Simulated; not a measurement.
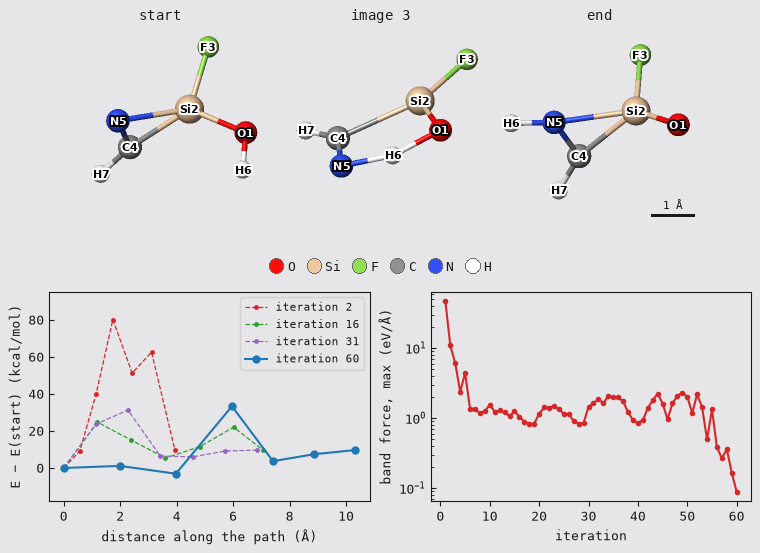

A search for the minimum-energy path of CH₂FNOSi by the nudged elastic band. Images are numbered from 0 (start) to 6 (end). The plot follows the band through its iterations. The picture is a ball-and-stick view, seen at a tilt.

Computed with RKS B3LYP/def2-SVP.

Input
```yaml
crystal:
  periodic: [false, false, false]
  atoms:
    - { symbol: O, position_ang: [-0.690627, -0.269089, 1.634564] }
    - { symbol: Si, position_ang: [0.329655, -0.266973, 0.351612] }
    - { symbol: F, position_ang: [1.579454, -1.157785, 0.826587] }
    - { symbol: C, position_ang: [0.02187, 0.138803, -1.330894] }
    - { symbol: "N", position_ang: [0.606781, 1.120999, -0.692579] }
    - { symbol: H, position_ang: [-1.50472, 0.243173, 1.557618] }
    - { symbol: H, position_ang: [-0.281113, 0.122871, -2.392607] }
basis:
  gaussian: { orbitals: def2-SVP }
hamiltonian:
  xc: b3lyp
neb:
  order_check: false
  images: 5
  f_tol: 0.05
  max_iterations: 60
  final_atoms:
    - { symbol: O, position_ang: [-0.63199883, -1.70506133, 1.53010747] }
    - { symbol: Si, position_ang: [0.24122161, -0.81638361, 0.64439813] }
    - { symbol: F, position_ang: [1.84392837, -0.67015381, 0.79869145] }
    - { symbol: C, position_ang: [-0.17711196, 0.0577318, -0.93159065] }
    - { symbol: "N", position_ang: [-0.25102345, 0.9359439, 0.01218732] }
    - { symbol: H, position_ang: [-0.5488825, 1.9123947, -0.10517083] }
    - { symbol: H, position_ang: [-0.41483324, 0.21752735, -1.99432188] }
  initial_path:
    images:
      - { positions_ang: [[-0.690627, -0.269089, 1.634564], [0.329655, -0.266973, 0.351612], [1.579454, -1.157785, 0.826587], [0.02187, 0.138803, -1.330894], [0.606781, 1.120999, -0.692579], [-1.50472, 0.243173, 1.557618], [-0.281113, 0.122871, -2.392607]] }
      - { positions_ang: [[-0.75771192, -0.29256612, 1.65028414], [0.2286518, -0.38983176, 0.36110144], [1.54677632, -1.07777321, 0.84476359], [0.00430544, 0.1489514, -1.27647438], [0.44088009, 1.09859645, -0.56755006], [-1.13775722, 0.30923333, 1.28327333], [-0.26384451, 0.1353889, -2.34109705]] }
      - { positions_ang: [[-0.82479683, -0.31604324, 1.66600429], [0.12764859, -0.51269052, 0.37059089], [1.51409864, -0.99776141, 0.86294017], [-0.01325912, 0.1590998, -1.22205477], [0.27497917, 1.0761939, -0.44252112], [-0.77079443, 0.37529366, 1.00892865], [-0.24657602, 0.14790681, -2.28958711]] }
      - { positions_ang: [[-0.89188175, -0.33952036, 1.68172443], [0.02664539, -0.63554928, 0.38008033], [1.48142096, -0.91774962, 0.88111676], [-0.03082368, 0.1692482, -1.16763515], [0.10907826, 1.05379135, -0.31749219], [-0.40383165, 0.44135399, 0.73458398], [-0.22930753, 0.16042471, -2.23807716]] }
      - { positions_ang: [[-0.80525411, -0.79470068, 1.63118545], [0.09817079, -0.69582739, 0.46818626], [1.60225676, -0.83521768, 0.85364165], [-0.07958644, 0.13207607, -1.08895365], [-0.01095564, 1.01450887, -0.20759902], [-0.45218193, 0.93170089, 0.45466571], [-0.29114943, 0.17945893, -2.1568254]] }
      - { positions_ang: [[-0.71862647, -1.249881, 1.58064646], [0.1696962, -0.7561055, 0.5562922], [1.72309257, -0.75268574, 0.82616655], [-0.1283492, 0.09490393, -1.01027215], [-0.13098955, 0.97522638, -0.09770585], [-0.50053222, 1.4220478, 0.17474744], [-0.35299133, 0.19849314, -2.07557364]] }
      - { positions_ang: [[-0.63199883, -1.70506133, 1.53010747], [0.24122161, -0.81638361, 0.64439813], [1.84392837, -0.67015381, 0.79869145], [-0.17711196, 0.0577318, -0.93159065], [-0.25102345, 0.9359439, 0.01218732], [-0.5488825, 1.9123947, -0.10517083], [-0.41483324, 0.21752735, -1.99432188]] }
```

Run as
```bash
dft run input.yaml --threads 2 --pin off --max-ram 3072MiB --backend cpu --events-out ev --progress --plain --runs-dir out
```

### Did the band converge, and can the barrier be trusted?

The result isn't final. The band hadn't converged when the run stopped after 60 iterations. The largest component of the band force went from 46 to 0.088 eV/Å. The barrier read from it is provisional, though the highest image hardly moved in the last two iterations. The first iteration put the highest image at 226.5 kcal/mol. Relative to the start the highest point is image 3 at +33.4 kcal/mol and the end lies at +9.7 kcal/mol, but the profile dips to −3.1 kcal/mol at image 2 on the way, so there may be more than one step; on an unconverged band the side maxima are provisional.

The run took 3 min on 2 threads of AMD EPYC 9B45 (Zen 5) (shared host), peak memory 0.18 GiB.
